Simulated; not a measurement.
The input:

```
crystal:
  lattice:
    - [1.7060429748, 0.9849843707, 6.4054802015]
    - [-1.7060429748, 0.9849843707, 6.4054802015]
    - [0.0, -1.9699687415, 6.4054802015]
  atoms:
    - { symbol: Rb, position: [0.5, 0.5, 0.5] }
    - { symbol: Yb, position: [0.0, 0.0, 0.0], spin: 1.05 }
    - { symbol: O, position: [0.2746071032, 0.2746071032, 0.2746071032] }
    - { symbol: O, position: [0.7253928968, 0.7253928968, 0.7253928968] }
basis:
  ecutwfc: 420
  ecutrho_ratio: 4
kpoints:
  mp_grid: { grid: [8, 8, 8] }
hamiltonian:
  xc: pbe
  hubbard: { sites: [{ species: Yb, l: f, u_eff: 6.0 }] }
scf:
  occupations: { method: gaussian, width: 0.05 }
  lower_state_search: "off"
output:
  forces: true
  stress: true
  eigenvalues: true
  populations: true
  hubbard: { sites: [{ species: Yb, l: f }] }
  states_by_energy: { minimum_broadening: 0.05 }
magnetization:
  spin_polarized: true
checkpoint:
  read: start.run
  write: ck
  compress: false
  write_wavefunctions: false
  write_every: 100000
```

Run as:
```bash
dft run input.yaml --threads 4 --pin off --max-ram 9216MiB --backend cpu --events-out ev --progress --plain --runs-dir out
```

How will the Yb f shell be filled?

Counting eigenvalues over 0.6 as filled, Yb has 13 filled f states (f¹³), 7 up and 6 down; the eigenvalues sum to 13.0. The small eigenvalues come from mixing with neighbours' orbitals.

Spin-orbit coupling is left out, which matters for Yb. Open shells can settle in several states, and this one need not be the lowest.

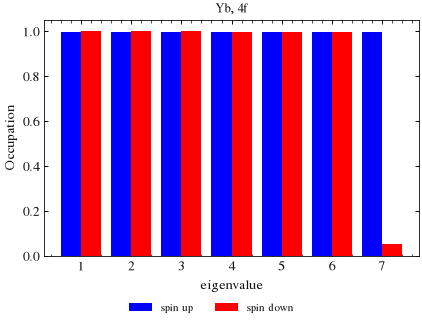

Eigenvalues of the local occupation matrix of the f shell (Löwdin-orthogonalised atomic projectors).

Cost: the run behind this (4 atoms in its input, 3 SCF iterations) took 19 min of wall time on 4 threads of Arm Neoverse V1, with a peak memory of 2.2 GiB. The host was shared, and the program was a development build.
